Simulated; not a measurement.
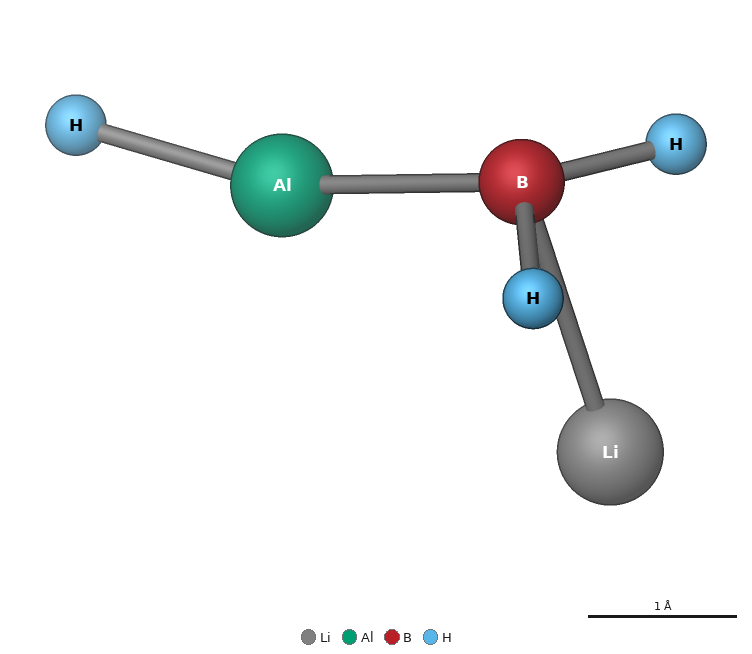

Source: calculation with the program.

Ball-and-stick drawing of a structure. Every bond is drawn as one stick, whatever its order.

> Which formula does it have?

AlBH3Li, 6 atoms: 1 aluminium, 1 boron, 3 hydrogen and 1 lithium.

> Count the bonded pairs by element.

2 B–H, 1 Al–B, 1 B–Li, 1 Al–H. Sticks follow a distance rule.

> Give the symmetry (Schoenflies symbol).

Cs.

> How many sets of symmetry-equivalent atoms are there?

5: 1 Li, 1 Al, 1 B, 1 H, 2 H.

Cost: the PBE0-D4/def2-TZVP relaxation behind this (6 atoms in its input) took 44 s of wall time on 2 threads of Intel Xeon Platinum 8175M. The host was shared, and the program was a development build.
